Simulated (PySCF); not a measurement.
C$_{7}$H$_{10}$F$_{2}$

Input file:

```
{"job": {"kind": "nmr", "xc": "PBE0", "basis": "pcSseg-1"}, "charge": 0, "multiplicity": 1}
F      2.493201    -0.605009    -0.914567
C      1.722119     0.495816    -0.620838
C      0.453614     0.072153     0.114165
C      0.821870    -0.514414     1.472417
F      1.322784     0.471307     2.291882
C     -0.615021     1.194875     0.093517
C     -1.454949     0.354813    -0.863319
C     -1.823420    -0.926717    -0.190295
C     -0.455706    -0.773907    -0.780869
H      1.484668     0.974030    -1.575732
H      2.334121     1.160526    -0.002740
H     -0.045995    -0.935228     1.986368
H      1.600966    -1.276693     1.371171
H     -1.081360     1.402692     1.055463
H     -0.246530     2.126392    -0.329668
H     -1.983584     0.747759    -1.714981
H     -1.968625    -0.949206     0.879119
H     -2.491253    -1.580475    -0.731406
H     -0.076702    -1.429464    -1.547150
```

Command:

```sh
OMP_NUM_THREADS=1 python probes_run.py task.json out
```

Geometry: GFN2-xTB.

Level of theory: PBE0/pcSseg-1, SCF density, gas phase, non-relativistic in PySCF.

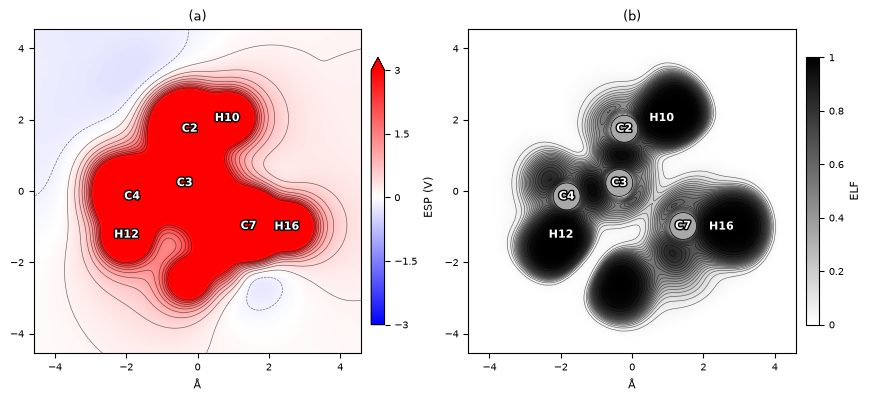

Figure 1. (a) molecular electrostatic potential; (b) ELF on the plane of atoms C3, C2 and H10. Grey discs cover the atomic cores in the ELF map.

What does the map show?

Answer. Atoms in the plane: C and H. C–H (1.08 Å): the ELF climbs to about 1 towards the hydrogen, as it does in any bond to H (a covalent bond by its length). C–C (1.53 Å): the ELF peaks at about 0.95 between the atoms, as expected for a shared electron pair. In this plane, outside the dense part of the molecule, the potential is most negative (−0.3 V) near F1, which lies off the plane.

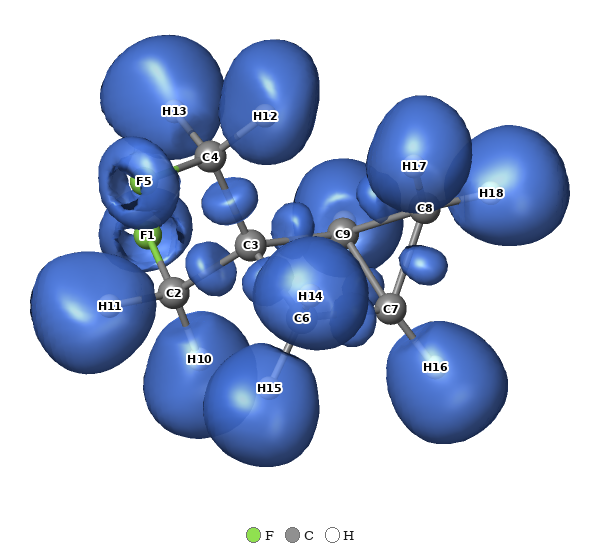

Figure 2. Isosurface of the ELF at 0.85 (blue), seen at a tilt. Only the valence region is drawn (cores and ρ < 0.01 e/Å³ removed).

Describe the localisation domains.

Answer. The ELF exceeds this value in eight regions between bonded C–C atoms (shared pairs), ten regions around hydrogen nuclei and two regions wrapped around F (its lone pairs, merged into a ring or cap).


C–F (1.38 Å): the ELF peaks at about 0.85 between the atoms; a polar covalent bond. C–C (1.49 Å): the ELF peaks at about 0.90 between the atoms; a shared electron pair.

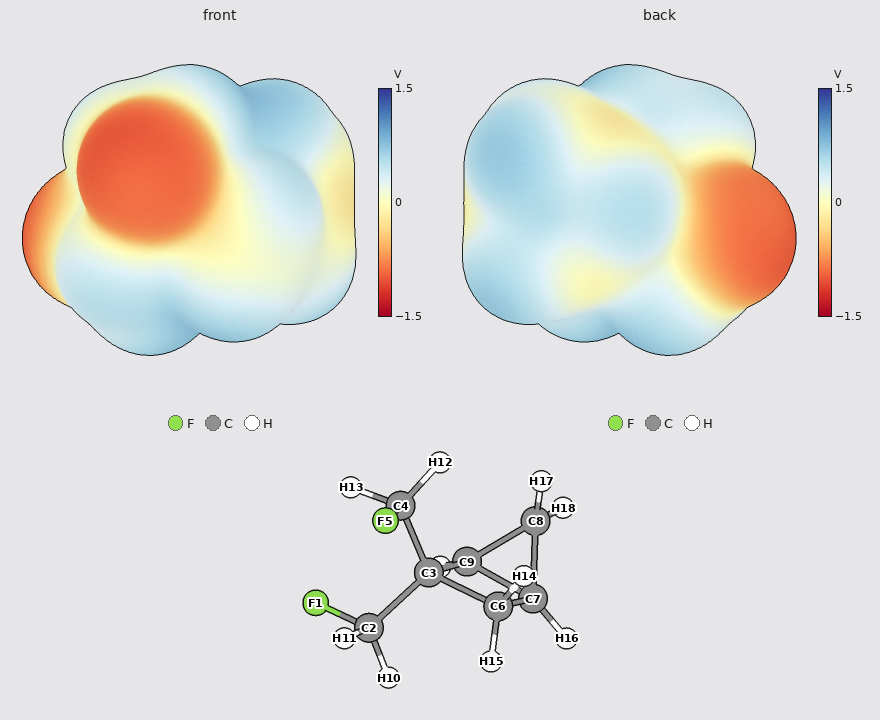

Figure 3. The electrostatic potential painted on the density surface at 0.001 e/bohr³, seen from the front and from behind; red is negative and blue positive. The bare structure is drawn below in the same view.

Describe the electrostatic potential map.

Answer. The most negative region (about −1.0 V, or −23 kcal/mol for a unit charge) lies over F1 and F5, the most positive (about +0.7 V, or +16 kcal/mol for a unit charge) over the C and H atoms.

What dipole moment does the calculation give?

Answer. Its dipole moment is 2.14 D.

Cost: the PBE0/pcSseg-1 NMR shielding run behind this (19 atoms in its input) needed 75 s of wall time on one thread of Arm Neoverse N1, with a peak memory of 0.92 GiB. The host was shared with other jobs, which can slow a run.
